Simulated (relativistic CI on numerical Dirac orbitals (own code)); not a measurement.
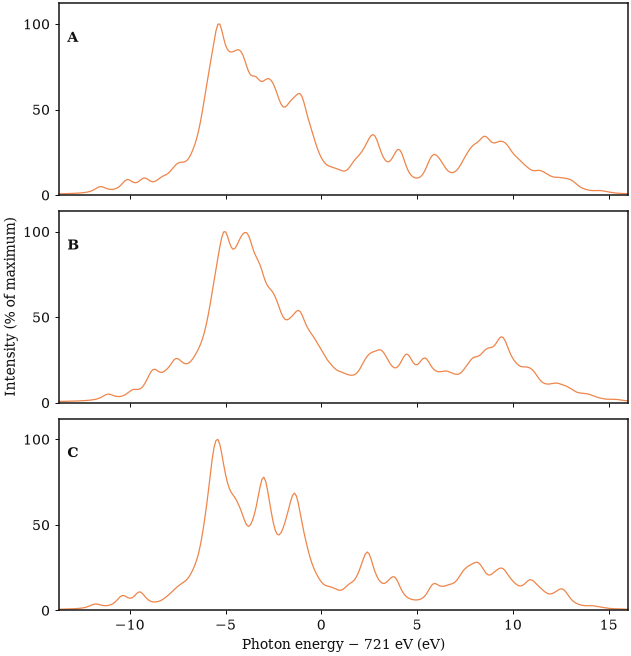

L₂,₃ X-ray absorption of Fe V (Fe⁴⁺), [Ar] 3d⁴, in 3 environments. Multiplet model: relativistic Dirac–Coulomb–Breit theory, one configuration a step, Slater integrals scaled by 1, 300 K, Voigt broadening (Lorentzian 0.6 eV, Gaussian 0.3 eV full widths), computed with a radial Dirac CI code.

(1) a field of Td symmetry with 10Dq = −7,800 cm⁻¹
(2) a field of Td symmetry with 10Dq = −16,200 cm⁻¹
(3) a field of Td symmetry with 10Dq = −2,200 cm⁻¹

Which panel belongs to which field?

Answer. A is (1), maxima at 710.9 eV (9), 711.8 eV (10), 715.7 eV (100), 716.6 eV (85), 718.2 eV (68), 719.8 eV (59), 723.7 eV (35), 725.0 eV (27), 726.9 eV (24), 729.5 eV (34) and 730.4 eV (31); B is (2), maxima at 712.3 eV (20), 713.5 eV (26), 716.0 eV (100), 717.0 eV (100), 719.8 eV (54), 724.0 eV (31), 725.5 eV (28), 726.4 eV (26) and 730.4 eV (39); C is (3), maxima at 710.7 eV (9), 711.5 eV (11), 715.6 eV (100), 718.0 eV (78), 719.6 eV (69), 723.4 eV (34), 724.8 eV (20), 726.9 eV (16), 729.1 eV (28), 730.4 eV (25), 731.9 eV (18) and 733.5 eV (13) (heights in % of each maximum). The ground-state spin is S = 2.00 in all.

Limits of the model: free-ion energies, so absolute edge positions are off by a few eV from solids.
